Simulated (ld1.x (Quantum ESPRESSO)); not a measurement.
# Pseudopotential generation for indium: ultrasoft, PBE, part 2 of 2

Do these settings give a usable potential? It is generated, then checked for transferability, scattering, ghosts and hardness.

ld1.x (Quantum ESPRESSO) 7.5; PBE, scalar-relativistic. The steps go on from the part before.

**3. Testing the new file in other configurations**

In.test.in reads:

```
 &input
   title='In', zed=49., rel=1, dft='PBE', iswitch=2,
   config='[Kr] 4d10 5s2 5p1'
 /
 &test
   file_pseudo='In.UPF', nconf=8,
   configts(1)='4s2 4p6 4d10 5s2 5p1',
   configts(2)='4s2 4p6 4d10 5s2 5p0',
   configts(3)='4s2 4p6 4d10 5s1 5p0',
   configts(4)='4s2 4p6 4d10 5s0 5p0',
   configts(5)='4s2 4p6 4d10 5s2 5p0.5',
   configts(6)='4s2 4p6 4d10 5s1 5p2',
   configts(7)='4s2 4p6 4d9 5s2 5p1',
   configts(8)='4s1 4p6 4d10 5s2 5p1'
 /
```

The run is started by

```
$ ld1.x < In.test.in > In.test.out
```

In.test.out, the pseudopotential blocks:

```text
     ---------------------- Testing the pseudopotential ----------------------

     In
     scalar relativistic calculation

     atomic number is 49.00   valence charge is 21.00
     dft =PBE   lsd =0 sic =0 latt =0  beta=0.20 tr2=1.0E-14
     mesh =1241 r(mesh) = 100.30140 xmin = -7.00 dx = 0.01250

     n l     nl             e AE (Ry)        e PS (Ry)    De AE-PS (Ry)
     1 0     4S   1( 2.00)       -8.79479       -8.79465       -0.00014
     2 1     4P   1( 6.00)       -5.74245       -5.74231       -0.00013
     3 2     4D   1(10.00)       -1.36879       -1.36868       -0.00010
     2 0     5S   1( 2.00)       -0.60349       -0.60345       -0.00005
     3 1     5P   1( 1.00)       -0.18511       -0.18510       -0.00001

     eps = 3.7E-15  iter = 10

     Etot =  -11763.278081 Ry,   -5881.639040 Ha, -160047.551690 eV
     Etotps =  -382.594954 Ry,    -191.297477 Ha,   -5205.469539 eV

     Ekin =     142.552136 Ry,      71.276068 Ha,    1939.520615 eV
     Encl =    -871.838909 Ry,    -435.919454 Ha,  -11861.972645 eV
     Ehrt =     323.238229 Ry,     161.619115 Ha,    4397.880155 eV
     Ecxc =     -35.765523 Ry,     -17.882762 Ha,    -486.614731 eV
     (Ecc =      -1.424319 Ry,      -0.712159 Ha,     -19.378843 eV)
     Epseu=      59.219112 Ry,      29.609556 Ha,     805.717067 eV

     ---------------------- End of pseudopotential test ----------------------

     ---------------------- Testing the pseudopotential ----------------------

     In
     scalar relativistic calculation

     atomic number is 49.00   valence charge is 21.00
     dft =PBE   lsd =0 sic =0 latt =0  beta=0.20 tr2=1.0E-14
     mesh =1241 r(mesh) = 100.30140 xmin = -7.00 dx = 0.01250

     n l     nl             e AE (Ry)        e PS (Ry)    De AE-PS (Ry)
     1 0     4S   1( 2.00)       -9.34337       -9.34267       -0.00071
     2 1     4P   1( 6.00)       -6.29136       -6.29080       -0.00056
     3 2     4D   1(10.00)       -1.91631       -1.91622       -0.00009
     2 0     5S   1( 2.00)       -1.09694       -1.09683       -0.00011
     3 1     5P   1( 0.00)       -0.61969       -0.62182        0.00213

     eps = 6.3E-15  iter = 10

     Etot =  -11762.883901 Ry,   -5881.441951 Ha, -160042.188603 eV
     Etotps =  -382.199986 Ry,    -191.099993 Ha,   -5200.095719 eV
     dEtot_ae =       0.394180 Ry
     dEtot_ps =       0.394969 Ry,   Delta E=      -0.000789 Ry

     Ekin =     139.809527 Ry,      69.904764 Ha,    1902.205521 eV
     Encl =    -860.948376 Ry,    -430.474188 Ha,  -11713.799404 eV
     Ehrt =     312.070323 Ry,     156.035161 Ha,    4245.933045 eV
     Ecxc =     -35.420193 Ry,     -17.710096 Ha,    -481.916274 eV
     (Ecc =      -1.424319 Ry,      -0.712159 Ha,     -19.378843 eV)
     Epseu=      62.288734 Ry,      31.144367 Ha,     847.481394 eV

     ---------------------- End of pseudopotential test ----------------------

     ---------------------- Testing the pseudopotential ----------------------

     In
     scalar relativistic calculation

     atomic number is 49.00   valence charge is 21.00
     dft =PBE   lsd =0 sic =0 latt =0  beta=0.20 tr2=1.0E-14
     mesh =1241 r(mesh) = 100.30140 xmin = -7.00 dx = 0.01250

     n l     nl             e AE (Ry)        e PS (Ry)    De AE-PS (Ry)
     1 0     4S   1( 2.00)      -10.12208      -10.12157       -0.00051
     2 1     4P   1( 6.00)       -7.06995       -7.06954       -0.00041
     3 2     4D   1(10.00)       -2.68486       -2.68488        0.00002
     2 0     5S   1( 1.00)       -1.73982       -1.73963       -0.00019
     3 1     5P   1( 0.00)       -1.19185       -1.19485        0.00301

     eps = 7.5E-15  iter = 10

     Etot =  -11761.470178 Ry,   -5880.735089 Ha, -160022.953921 eV
     Etotps =  -380.786165 Ry,    -190.393083 Ha,   -5180.859708 eV
     dEtot_ae =       1.807903 Ry
     dEtot_ps =       1.808789 Ry,   Delta E=      -0.000887 Ry

     Ekin =     139.227493 Ry,      69.613747 Ha,    1894.286547 eV
     Encl =    -844.582898 Ry,    -422.291449 Ha,  -11491.135731 eV
     Ehrt =     297.028370 Ry,     148.514185 Ha,    4041.276853 eV
     Ecxc =     -34.894184 Ry,     -17.447092 Ha,    -474.759563 eV
     (Ecc =      -1.424319 Ry,      -0.712159 Ha,     -19.378843 eV)
     Epseu=      62.435054 Ry,      31.217527 Ha,     849.472186 eV

     ---------------------- End of pseudopotential test ----------------------

     ---------------------- Testing the pseudopotential ----------------------

     In
     scalar relativistic calculation

     atomic number is 49.00   valence charge is 21.00
     dft =PBE   lsd =0 sic =0 latt =0  beta=0.20 tr2=1.0E-14
     mesh =1241 r(mesh) = 100.30140 xmin = -7.00 dx = 0.01250

     n l     nl             e AE (Ry)        e PS (Ry)    De AE-PS (Ry)
     1 0     4S   1( 2.00)      -10.97255      -10.97203       -0.00052
     2 1     4P   1( 6.00)       -7.91933       -7.91890       -0.00043
     3 2     4D   1(10.00)       -3.51966       -3.51976        0.00010
     2 0     5S   1( 0.00)       -2.43012       -2.42991       -0.00022
     3 1     5P   1( 0.00)       -1.81351       -1.81761        0.00410

     eps = 6.8E-16  iter =  9

     Etot =  -11759.388675 Ry,   -5879.694338 Ha, -159994.633626 eV
     Etotps =  -378.704501 Ry,    -189.352250 Ha,   -5152.537223 eV
     dEtot_ae =       3.889406 Ry
     dEtot_ps =       3.890453 Ry,   Delta E=      -0.001048 Ry

     Ekin =     138.349703 Ry,      69.174851 Ha,    1882.343599 eV
     Encl =    -826.660205 Ry,    -413.330102 Ha,  -11247.285064 eV
     Ehrt =     281.378126 Ry,     140.689063 Ha,    3828.344430 eV
     Ecxc =     -34.349562 Ry,     -17.174781 Ha,    -467.349596 eV
     (Ecc =      -1.424319 Ry,      -0.712159 Ha,     -19.378843 eV)
     Epseu=      62.577437 Ry,      31.288719 Ha,     851.409406 eV

     ---------------------- End of pseudopotential test ----------------------

     ---------------------- Testing the pseudopotential ----------------------

     In
     scalar relativistic calculation

     atomic number is 49.00   valence charge is 21.00
     dft =PBE   lsd =0 sic =0 latt =0  beta=0.20 tr2=1.0E-14
     mesh =1241 r(mesh) = 100.30140 xmin = -7.00 dx = 0.01250

     n l     nl             e AE (Ry)        e PS (Ry)    De AE-PS (Ry)
     1 0     4S   1( 2.00)       -9.05130       -9.05063       -0.00068
     2 1     4P   1( 6.00)       -5.99911       -5.99850       -0.00062
     3 2     4D   1(10.00)       -1.62509       -1.62470       -0.00039
     2 0     5S   1( 2.00)       -0.83741       -0.83717       -0.00025
     3 1     5P   1( 0.50)       -0.39025       -0.39078        0.00053

     eps = 4.6E-15  iter = 12

     Etot =  -11763.135469 Ry,   -5881.567734 Ha, -160045.611355 eV
     Etotps =  -382.452208 Ry,    -191.226104 Ha,   -5203.527381 eV
     dEtot_ae =       0.142612 Ry
     dEtot_ps =       0.142746 Ry,   Delta E=      -0.000134 Ry

     Ekin =     141.506827 Ry,      70.753414 Ha,    1925.298463 eV
     Encl =    -866.699992 Ry,    -433.349996 Ha,  -11792.054127 eV
     Ehrt =     317.957953 Ry,     158.978977 Ha,    4326.038335 eV
     Ecxc =     -35.604904 Ry,     -17.802452 Ha,    -484.429400 eV
     (Ecc =      -1.424319 Ry,      -0.712159 Ha,     -19.378843 eV)
     Epseu=      60.387908 Ry,      30.193954 Ha,     821.619347 eV

     ---------------------- End of pseudopotential test ----------------------

     ---------------------- Testing the pseudopotential ----------------------

     In
     scalar relativistic calculation

     atomic number is 49.00   valence charge is 21.00
     dft =PBE   lsd =0 sic =0 latt =0  beta=0.20 tr2=1.0E-14
     mesh =1241 r(mesh) = 100.30140 xmin = -7.00 dx = 0.01250

     n l     nl             e AE (Ry)        e PS (Ry)    De AE-PS (Ry)
     1 0     4S   1( 2.00)       -8.91845       -8.92265        0.00420
     2 1     4P   1( 6.00)       -5.86606       -5.87000        0.00394
     3 2     4D   1(10.00)       -1.48767       -1.49078        0.00311
     2 0     5S   1( 1.00)       -0.67620       -0.67806        0.00187
     3 1     5P   1( 2.00)       -0.23658       -0.23590       -0.00068

     eps = 5.0E-15  iter = 10

     Etot =  -11762.848787 Ry,   -5881.424393 Ha, -160041.710847 eV
     Etotps =  -382.164445 Ry,    -191.082223 Ha,   -5199.612161 eV
     dEtot_ae =       0.429294 Ry
     dEtot_ps =       0.430509 Ry,   Delta E=      -0.001215 Ry

     Ekin =     145.476363 Ry,      72.738182 Ha,    1979.306755 eV
     Encl =    -868.393004 Ry,    -434.196502 Ha,  -11815.088719 eV
     Ehrt =     320.773446 Ry,     160.386723 Ha,    4364.345065 eV
     Ecxc =     -35.656295 Ry,     -17.828148 Ha,    -485.128610 eV
     (Ecc =      -1.424319 Ry,      -0.712159 Ha,     -19.378843 eV)
     Epseu=      55.635045 Ry,      27.817522 Ha,     756.953347 eV

     ---------------------- End of pseudopotential test ----------------------

     ---------------------- Testing the pseudopotential ----------------------

     In
     scalar relativistic calculation

     atomic number is 49.00   valence charge is 21.00
     dft =PBE   lsd =0 sic =0 latt =0  beta=0.20 tr2=1.0E-14
     mesh =1241 r(mesh) = 100.30140 xmin = -7.00 dx = 0.01250

     n l     nl             e AE (Ry)        e PS (Ry)    De AE-PS (Ry)
     1 0     4S   1( 2.00)       -9.86194       -9.85434       -0.00759  !
     2 1     4P   1( 6.00)       -6.79141       -6.78560       -0.00580  !
     3 2     4D   1( 9.00)       -2.35305       -2.34896       -0.00409
     2 0     5S   1( 2.00)       -1.27855       -1.27909        0.00054
     3 1     5P   1( 1.00)       -0.74467       -0.74250       -0.00217

     eps = 1.2E-15  iter = 15

     Etot =  -11761.432155 Ry,   -5880.716077 Ha, -160022.436583 eV
     Etotps =  -380.750534 Ry,    -190.375267 Ha,   -5180.374917 eV
     dEtot_ae =       1.845926 Ry
     dEtot_ps =       1.844421 Ry,   Delta E=       0.001506 Ry

     Ekin =     143.766305 Ry,      71.883153 Ha,    1956.040233 eV
     Encl =    -848.349934 Ry,    -424.174967 Ha,  -11542.388866 eV
     Ehrt =     303.305532 Ry,     151.652766 Ha,    4126.681991 eV
     Ecxc =     -34.650613 Ry,     -17.325306 Ha,    -471.445602 eV
     (Ecc =      -1.424319 Ry,      -0.712159 Ha,     -19.378843 eV)
     Epseu=      55.178176 Ry,      27.589088 Ha,     750.737327 eV

     ---------------------- End of pseudopotential test ----------------------

     ---------------------- Testing the pseudopotential ----------------------

     In
     scalar relativistic calculation

     atomic number is 49.00   valence charge is 21.00
     dft =PBE   lsd =0 sic =0 latt =0  beta=0.20 tr2=1.0E-14
     mesh =1241 r(mesh) = 100.30140 xmin = -7.00 dx = 0.01250

     n l     nl             e AE (Ry)        e PS (Ry)    De AE-PS (Ry)
     1 0     4S   1( 1.00)       -9.99313       -9.97815       -0.01498  !
     2 1     4P   1( 6.00)       -6.90892       -6.89828       -0.01064  !
     3 2     4D   1(10.00)       -2.43824       -2.43069       -0.00755  !
     2 0     5S   1( 2.00)       -1.28719       -1.28816        0.00097
     3 1     5P   1( 1.00)       -0.74785       -0.74425       -0.00360

     eps = 6.7E-15  iter = 16

     Etot =  -11753.903445 Ry,   -5876.951723 Ha, -159920.003276 eV
     Etotps =  -373.223919 Ry,    -186.611959 Ha,   -5077.970102 eV
     dEtot_ae =       9.374635 Ry
     dEtot_ps =       9.371036 Ry,   Delta E=       0.003600 Ry

     Ekin =     150.849698 Ry,      75.424849 Ha,    2052.414693 eV
     Encl =    -844.550490 Ry,    -422.275245 Ha,  -11490.694798 eV
     Ehrt =     301.595228 Ry,     150.797614 Ha,    4103.412115 eV
     Ecxc =     -34.430326 Ry,     -17.215163 Ha,    -468.448444 eV
     (Ecc =      -1.424319 Ry,      -0.712159 Ha,     -19.378843 eV)
     Epseu=      53.311972 Ry,      26.655986 Ha,     725.346331 eV

     ---------------------- End of pseudopotential test ----------------------
```

Excitation and ionisation energies from 4s2 4p6 4d10 5s2 5p1, with the error of the potential.

```csv
valence configuration,charge,ΔE all-electron (eV),error AE − PS (meV)
4s2 4p6 4d10 5s2 5p0,+1,5.363,-11
4s2 4p6 4d10 5s1 5p0,+2,24.598,-12
4s2 4p6 4d10 5s0 5p0,+3,52.918,-14
4s2 4p6 4d10 5s2 5p0.5,+0.5,1.940,-1.8
4s2 4p6 4d10 5s1 5p2,0,5.841,-17
4s2 4p6 4d9 5s2 5p1,+1,25.115,+20
4s1 4p6 4d10 5s2 5p1,+1,127.548,+49
```

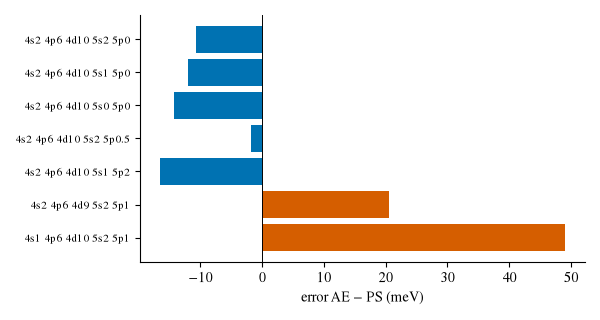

Error of the potential in each test configuration.

**4. Logarithmic derivatives**

Taken from the files of the generation run. The phase is arctan(r·u′/u) with u = r·R, unwrapped, with energies in Ry. A pole is an energy at which the radial function vanishes at the test radius. The pseudo phase is shifted by a multiple of π to meet the all-electron one at the reference energy. Levels narrower than the energy grid can be missing from the poles. Left out: p, where the overlap operator is not positive , so their phases aren't trusted. The last column is the largest difference on the grid between −1 and +1 Ry.

```tsv
channel	radius (bohr)	reference (Ry)	poles AE	poles PS	window around the reference with phases within 0.05 rad (Ry)	largest difference near zero (rad)
s	1.76	-0.60	-8.59	-8.59	the whole range	0.002
d	1.76	-1.37	-0.34	-0.34	the whole range	0.000
```

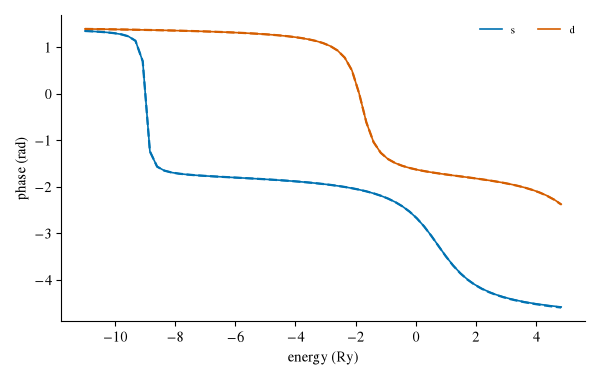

Phases by channel: all-electron solid, pseudo dashed.

**5. Plane-wave convergence, by spherical Bessel functions**

This step uses the generator's waves and projectors in a separate script. Basis: spherical Bessel functions vanishing at 20 bohr, q² up to the cutoff; potential fixed at the reference.

No cutoffs are read. The overlap operator is not positive in p (lowest eigenvalue -0.244), so the test is not defined there. The ghost test is not conclusive.

**6. What came out**

What follows sums up all 2 parts.

```
                                                quantity                              value
                                                 cutoffs                     not determined
                                            bound ghosts                     not determined
                            largest test error (AE − PS)  +49 meV, for 4s1 4p6 4d10 5s2 5p1
largest phase difference near zero energy, channels read                          0.002 rad
         lowest eigenvalue of the overlap (Bessel basis)                         -0.244 (p)
               density cutoff estimated by the generator                             573 Ry
```

The overlap operator is not positive definite in p, so a plane-wave run would break down once the basis is large enough. The worst unpolarised test, 4s1 4p6 4d10 5s2 5p1, is off by 49 meV on 127.5 eV; by total energies transferability rates as fair. That test lies far up in energy; among those under 40 eV, nearer to bonding, the largest error is 20 meV. No cutoffs are read. Ghosts could not be judged. Near zero energy the phases of the channels with partial waves that could be evaluated agree within 0.002 rad. These are tests on the free atom; a crystal test is still owed.

The run behind this took 2 s on one thread of Arm Neoverse V2. The machine was shared with other jobs.
